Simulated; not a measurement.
# Relaxation around In on the C site in C

In on the C site in C, a crystal with space group Fd3̄m: charge state −1, in a supercell of 128 atoms. The atoms were relaxed with PBEsol.

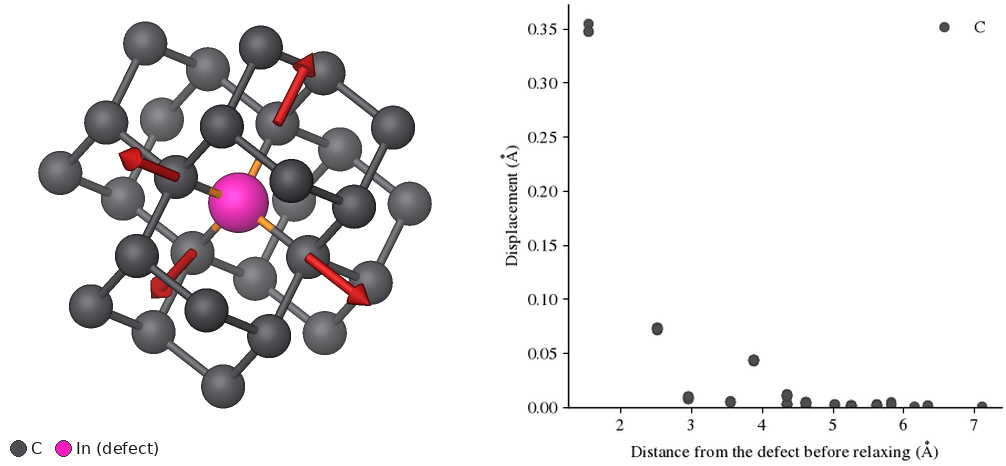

Left: the surroundings of the defect before relaxing, with arrows 4 times as long as the displacements. Right: how far each other atom moves.

The nearest neighbours of the In atom are four C. Their distance from it grows from 1.54 to 1.89 Å on average. The largest displacement of another atom is 0.35 Å; beyond 5.0 Å, half the shortest distance between a defect and its periodic image, no atom moves by more than 0.01 Å.

The run (relaxation of atoms, PBEsol, InC127, 128 atoms, charge -1, k-mesh 1×1×1, cutoff 420 eV) took 89 s on 4 threads of Arm Neoverse V1, shared host.
